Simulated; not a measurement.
# B3LYP/6-31G(d) (spherical functions) run of C2H5B (SMILES BC=C)

Aim: the electronic atomisation energy of C2H5B at B3LYP/6-31G* (spherical functions), from 4 runs. 

The calculation is run with an electronic-structure code.

50 further runs of the same task are left out: 50 set aside as unsound or not needed.

### Step 1. The system as given

C2H5B: 8 atoms, total charge 0, spin state singlet. SMILES: `BC=C`. Geometry: relaxed at PBE0-D4/def2-TZVP.

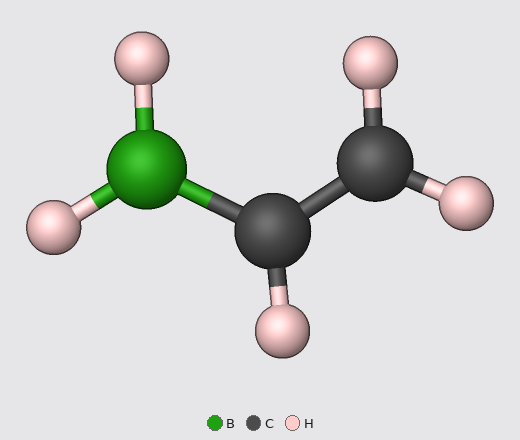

The structure, seen from a chosen angle (boron green, carbon dark grey, hydrogen pink).

### Step 2. The energy at B3LYP/6-31G(d) (spherical functions)

in.yaml reads:

```yaml
crystal:
  periodic: [false, false, false]
  atoms:
    - {symbol: B, position_ang: [-0.619200, 0.876300, -0.693900]}
    - {symbol: C, position_ang: [0.322000, 0.273500, 0.357500]}
    - {symbol: C, position_ang: [0.459500, -1.054300, 0.465500]}
    - {symbol: H, position_ang: [-1.226400, 0.135900, -1.414800]}
    - {symbol: H, position_ang: [-0.762800, 2.058300, -0.813400]}
    - {symbol: H, position_ang: [0.897400, 0.899500, 1.037300]}
    - {symbol: H, position_ang: [-0.092700, -1.722500, -0.189400]}
    - {symbol: H, position_ang: [1.114300, -1.523800, 1.195500]}
basis:
  gaussian:
    orbitals: 6-31G_st_-spherical.json
hamiltonian:
  xc: {name: B3LYP}
accuracy: high
output:
  orbitals: {seedname: orbitals}
```

The basis set 6-31G* is read from a file made from the Basis Set Exchange's data (not shown).

Launch:

```bash
$ dft run in.yaml --threads 1 --pin off --max-ram 3480MiB --events-out events.jsonl --progress --plain --runs-dir runs
```

Output:

```text
Warning: RAYON_NUM_THREADS=1 ignored (pool sized by the plan → 1); use --threads N
Functional definition: B3LYP
  name "B3LYP"
  parameter a0 = 0.2
  parameter ax = 0.72
  parameter ac = 0.81
  exchange = (1 - a0 - ax)*slater_x + ax*b88_x + a0*exact_x
  correlation = (1 - ac)*vwn_rpa_c + ac*lyp_c
1272 factors; integrals over basis functions are off by at most 3.2e-9 eV
mean field evaluation 1: about -2827.1987 eV, gradient 3.6e1 eV
mean field evaluation 2: about -2826.5401 eV, gradient 3.9e1 eV
mean field evaluation 4: about -2830.7290 eV, gradient 9.8e-1 eV
mean field evaluation 8: about -2830.7237 eV, gradient 1.4e-2 eV
mean field evaluation 16: about -2830.7237 eV, gradient 1.3e-7 eV
mean field -2830.72372769 eV, -104.0271782590 hartree, gradient 1.1e-8 eV, S^2 0.000000; 0 other end points of the search recorded, 0 dependent functions left out
reference -2830.72376065 eV, -104.0271794702 hartree; 11, 11 occupied and 41, 41 virtual orbitals, 1272 factors
Total energy: -2830.72376065 eV, -104.0271794702 hartree
```

Wall time 2.6 s (1 thread of Arm Neoverse V1, shared host); peak memory 0.14 GiB.

### Step 3. The B atom at the same level

job.yaml reads:

```yaml
crystal:
  periodic: [false, false, false]
  atoms:
    - {symbol: B, position_ang: [0.000000, 0.000000, 0.000000]}
basis:
  gaussian:
    orbitals: 6-31G_st_-spherical.json
accuracy: high
magnetization:
  spin_polarized: true
  initial_magnetization: 1
hamiltonian:
  xc: {name: B3LYP}
```

The basis set 6-31G* is read from a file made from the Basis Set Exchange's data (not shown).

Run the same way, it converges to -24.65384 Eh (log not shown).

### Step 4. The C atom at the same level

run.yaml reads:

```yaml
basis:
  gaussian:
    orbitals: 6-31G_st_-spherical.json
crystal:
  periodic: [false, false, false]
  atoms:
    - {symbol: C, position_ang: [0.000000, 0.000000, 0.000000]}
magnetization:
  spin_polarized: true
  initial_magnetization: 2
hamiltonian:
  xc: {name: B3LYP}
accuracy: high
```

The basis set 6-31G* is read from a file made from the Basis Set Exchange's data (not shown).

Launch:

```bash
$ dft run run.yaml --threads 1 --pin off --max-ram 3480MiB --events-out events.jsonl --progress --plain --runs-dir runs
```

Output:

```text
Warning: RAYON_NUM_THREADS=1 ignored (pool sized by the plan → 1); use --threads N
[... 7 set-up lines as earlier in the session ...]
96 factors; integrals over basis functions are off by at most 1.1e-9 eV
mean field evaluation 1: about -1029.7320 eV, gradient 3.6e0 eV
mean field evaluation 2: about -1029.7994 eV, gradient 1.0e0 eV
mean field evaluation 4: about -1029.8062 eV, gradient 2.3e-1 eV
mean field evaluation 8: about -1029.8066 eV, gradient 6.7e-6 eV
mean field -1029.80656969 eV, -37.8446934081 hartree, gradient 9.8e-9 eV, S^2 2.001951; 0 other end points of the search recorded, 0 dependent functions left out
reference -1029.80658741 eV, -37.8446940593 hartree; 4, 2 occupied and 10, 12 virtual orbitals, 96 factors
Total energy: -1029.80658741 eV, -37.8446940593 hartree
```

It took 0.32 s on 1 thread of Arm Neoverse V1, shared host.

### Step 5. The H atom, same level

run.yaml reads:

```yaml
basis:
  gaussian: {orbitals: "6-31G*"}
crystal:
  periodic: [false, false, false]
  atoms:
    - {symbol: H, position_ang: [0.000000, 0.000000, 0.000000]}
magnetization: {spin_polarized: true, initial_magnetization: 1}
hamiltonian: {xc: {name: B3LYP}}
accuracy: high
```

Launch:

```bash
$ dft run run.yaml --threads 1 --pin off --max-ram 3480MiB --events-out events.jsonl --progress --plain --runs-dir runs
```

Output:

```text
Warning: RAYON_NUM_THREADS=1 ignored (pool sized by the plan → 1); use --threads N
[... 7 set-up lines as earlier in the session ...]
3 factors; integrals over basis functions are off by at most 5.4e-10 eV
mean field evaluation 1: about -13.6135 eV, gradient 2.1e-1 eV
mean field evaluation 2: about -13.6127 eV, gradient 2.0e-1 eV
mean field evaluation 4: about -13.6131 eV, gradient 4.2e-7 eV
mean field evaluation 8: about -13.6131 eV, gradient 8.0e-10 eV
mean field -13.61309805 eV, -0.5002721262 hartree, gradient 8.6e-9 eV, S^2 0.750000; 0 other end points of the search recorded, 0 dependent functions left out
reference -13.61311596 eV, -0.5002727842 hartree; 1, 0 occupied and 1, 2 virtual orbitals, 3 factors
Total energy: -13.61311596 eV, -0.5002727842 hartree
```

Wall time 0.12 s (1 thread of Arm Neoverse V1, shared host).

### Step 6. Results

At B3LYP/6-31G* (spherical functions):

| quantity | value |
| --- | --- |
| molecule: total energy | -104.02718 Eh |
| molecule: HOMO energy | -7.96 eV |
| molecule: LUMO energy | -1.88 eV |
| molecule: HOMO–LUMO gap | 6.08 eV |
| B atom: total energy | -24.65384 Eh |
| B atom: ⟨S²⟩ | 0.752 |
| C atom: total energy | -37.84469 Eh |
| C atom: ⟨S²⟩ | 2.002 |
| H atom: total energy | -0.50027 Eh |
| H atom: ⟨S²⟩ | 0.750 |
| electronic atomisation energy | 32.180 eV |

What this shows: Taking the molecule apart into free atoms costs 32.18 eV (742 kcal/mol), before zero-point energy and without spin-orbit coupling.
